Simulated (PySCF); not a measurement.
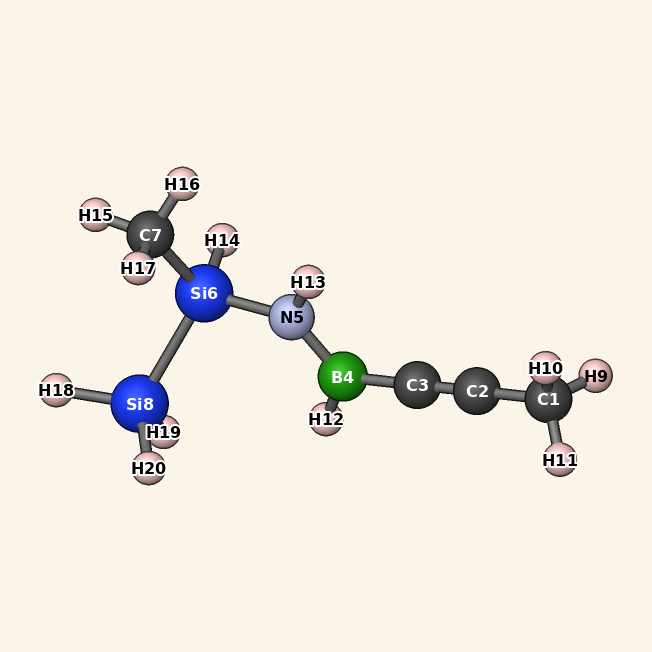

The computed structure is the end point of a GFN2-xTB optimisation. No frequency run is at hand to confirm it as a minimum. Properties computed with GIAO PBE0/pcSseg-1 NMR shielding, non-relativistic, gas phase (PySCF 2.14.0). Principal shieldings σ11 ≤ σ22 ≤ σ33, span Ω = σ33 − σ11, skew κ = 3(σiso − σ22)/Ω.

Give the shielding tensors of the B atoms.

```tsv
atom	σ11	σ22	σ33	σiso	Ω	κ
B4	32.0	53.3	119.8	68.4	87.8	0.51
```

Shieldings and span in ppm.

The geometry is semi-empirical. Around B, Si such bond lengths and angles can be off by a tenth of an ångström or more and by several degrees, and values that hang on the shape move with them.

The PBE0/pcSseg-1 NMR shielding run behind this (20 atoms in its input) took 63 s of wall time on one thread of Arm Neoverse N1, with a peak memory of 0.94 GiB. The host was shared with other jobs.
